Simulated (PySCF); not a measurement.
## Electronic structure of C3N3Tl (Tl(CN)3) in real space

The calculation's input:

```
mol = gto.M(atom='''
Tl     0.54310     0.00000    -0.00000
C     -0.52161     0.00000     1.84076
N     -1.10234     0.00000     2.84506
C     -0.52161    -0.00000    -1.84076
N     -1.10234    -0.00000    -2.84506
C      2.66923    -0.00000    -0.00000
N      3.82930    -0.00000    -0.00000''',
    basis={'Tl': 'def2-SVP', 'C': 'def2-SVP', 'N': 'def2-SVP'},
    ecp={'Tl': 'def2-SVP'},
    charge=0, spin=0)
mf = dft.RKS(mol, xc='PBE0')
mf.grids.atom_grid = (75, 302)  # f atoms: at least (60, 302), unpruned
mf = mf.density_fit()  # Tl def2-universal-JKFIT, C def2-universal-JKFIT, N def2-universal-JKFIT
mf.conv_tol = 1e-09; mf.max_cycle = 55
mf.kernel(dm0)
```

Launched as:

```sh
OMP_NUM_THREADS=2 python run.py
```

Core potentials replace the inner electrons of Tl.

Level of theory: RKS PBE0, Tl def2-SVP with ECP60, C def2-SVP, N def2-SVP; non-relativistic Hamiltonian with scalar-relativistic core potentials where named; density fitting (PySCF).

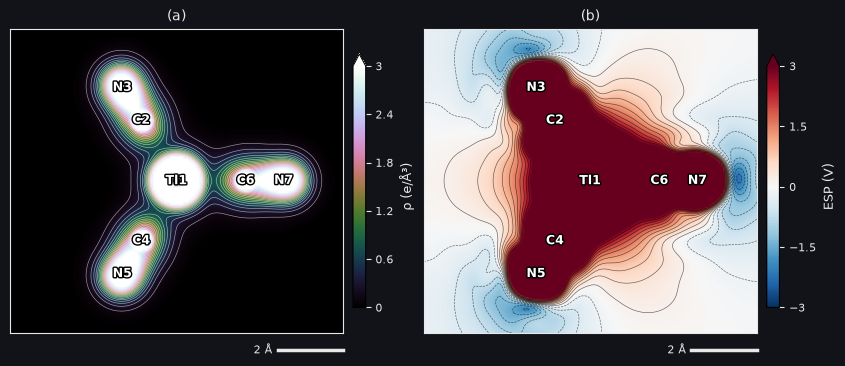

Figure 1. (a) electron density; (b) molecular electrostatic potential on the molecular plane.

> Interpret the plot.

The plane passes through Tl, C and N nuclei.
C–N (1.16 Å): ρ at the midpoint is about 3.5 e/Å³.
C–Tl (2.13 Å): ρ is about 0.76 e/Å³ halfway.
In this plane, outside the dense part of the molecule, the potential is most negative (−2.2 V) near N3, N5 and N7.

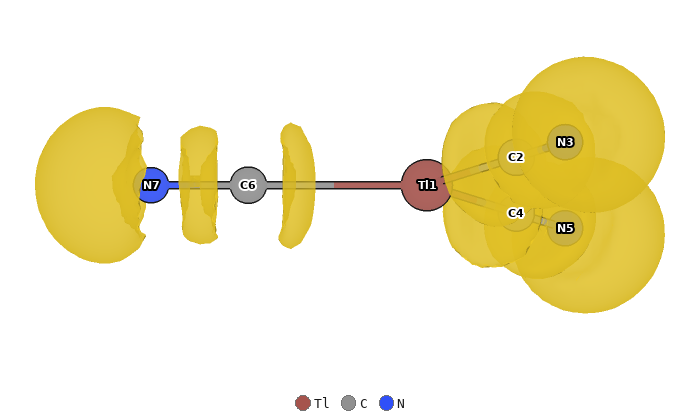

Figure 2. Isosurface of the ELF at 0.8 (yellow), seen from one side. Only the valence region is drawn (cores and ρ < 0.01 e/Å³ removed).

> Where are the electrons localised?

At this value the surface marks out three regions between bonded C–N atoms (shared pairs), three lobes of the valence shell of C pointing towards Tl (polar bonds) and three lobes on N, pointing away from the bonds (lone pairs). Profiles from the grid: C–N (1.16 Å): the ELF peaks at about 0.85 between the atoms (a multiple bond). C–Tl (2.13 Å): the ELF peaks at about 0.90 in the valence shell of C, 0.6 Å from its nucleus, and drops to about 0.20 between the two atoms.

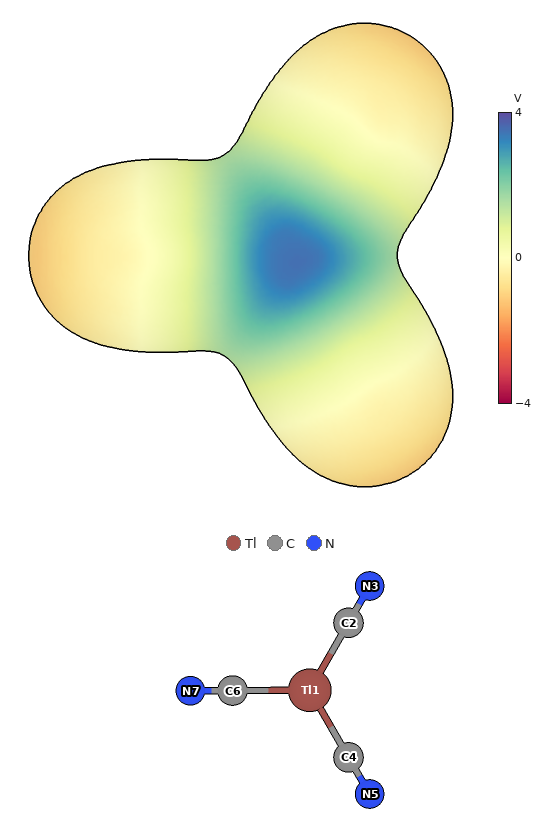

Figure 3. The electrostatic potential painted on the density surface at 0.001 e/bohr³, seen across its widest extent; the colour scale runs from red (negative) to blue (positive). The bare structure is drawn below in the same view.

> Where is the surface potential most negative and most positive?

The most negative region (about −1.1 V) lies over N3 and N5, the most positive (about +3.5 V) over Tl1.

> How polar is the molecule by this calculation?

Its dipole moment is zero.

Time and hardware: the PySCF run behind this (7 atoms in its input) took 14 s of wall time on 2 threads of Arm Neoverse V1. The host was shared with other jobs.
